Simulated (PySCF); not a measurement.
## Electronic structure of C₆H₇F₃N₂S in real space

The calculation's input:

```
{"job": {"kind": "nmr", "xc": "PBE0", "basis": "pcSseg-1"}, "charge": 0, "multiplicity": 1}
C     -1.864946    -0.599454    -0.778328
C     -0.852265    -0.113516     0.261577
C     -1.468071     0.943612     1.181432
C      0.339538     0.453127    -0.426246
S      0.278976     1.805625    -1.479586
N      1.910834     1.734018    -1.754169
N      2.481322     0.806938    -1.138267
C      1.663897     0.055400    -0.380722
C      2.192189    -1.091731     0.416991
F      1.940516    -0.942252     1.733855
F      1.605422    -2.254954     0.067436
F      3.502695    -1.263003     0.287380
H     -2.222183     0.234676    -1.379281
H     -2.713106    -1.059642    -0.279027
H     -1.410655    -1.337429    -1.435764
H     -0.529716    -0.965772     0.867742
H     -2.309985     0.517934     1.720261
H     -0.735827     1.291218     1.906772
H     -1.818438     1.794455     0.600484
```

Command:

```sh
OMP_NUM_THREADS=1 python probes_run.py task.json out
```

Geometry: GFN2-xTB.

Theory: PySCF, PBE0/pcSseg-1, SCF density, gas phase, non-relativistic.

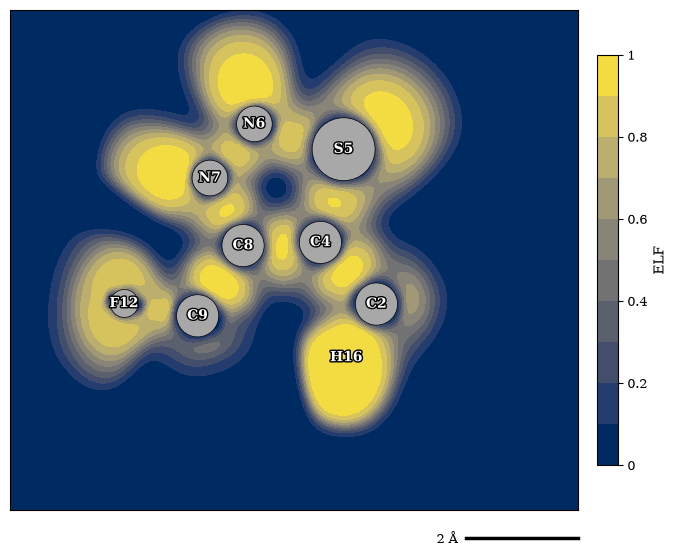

Figure 1. Electron localisation function on the plane of atoms C2, C4 and S5. Grey discs cover the atomic cores.

> What does the map show?

Atoms in the plane: C, S, N, F and H. N–N (1.25 Å): the ELF peaks at about 0.90 between the atoms, as expected for localised, covalent bonding. C–F (1.33 Å): the ELF peaks at about 0.85 between the atoms; a shared but strongly polarised pair. C–N (1.34 Å): the ELF peaks at about 0.90 between the atoms (localised, covalent bonding). C–C (1.38 Å): the ELF peaks at about 0.95 between the atoms, as expected for localised, covalent bonding. S–N (1.66 Å): the ELF peaks at about 0.85 between the atoms; localised, covalent bonding. The ELF also peaks beside F12, N7, S5 and N6, away from the bonds: lone-pair regions.

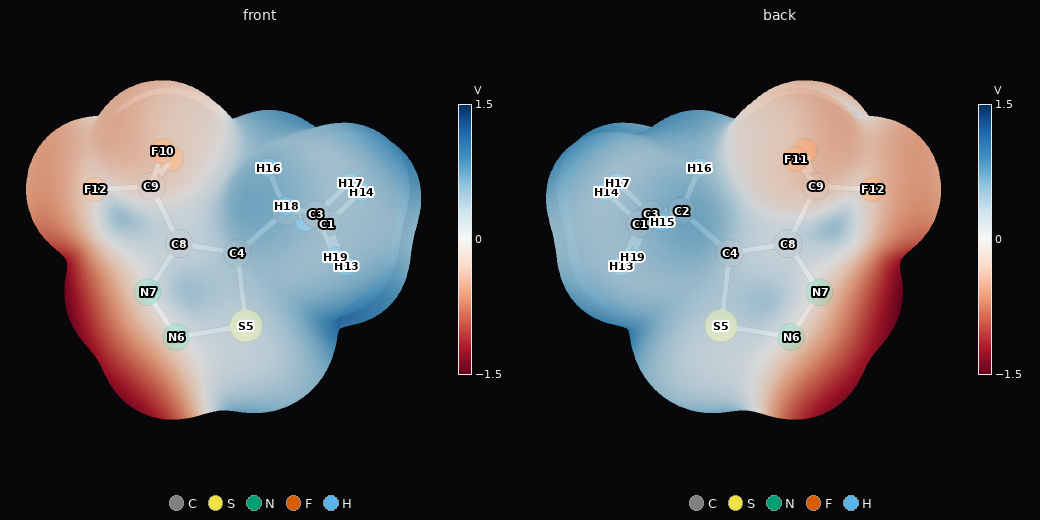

Figure 2. The electrostatic potential painted on the density surface at 0.001 e/bohr³, seen from the front and from behind; the colour scale runs from red (negative) to blue (positive).

> Where is the surface potential most negative and most positive?

The most negative region (about −1.4 V) lies over N7, the most positive (about +1.1 V) over S5, H13 and H19. N7 is a likely acceptor of a hydrogen bond.

Timing: the PBE0/pcSseg-1 NMR shielding run behind this (19 atoms in its input) took 77 s (wall time) on one thread of Arm Neoverse V2, with a peak memory of 1.1 GiB. The host was shared with other jobs, which can slow a run.
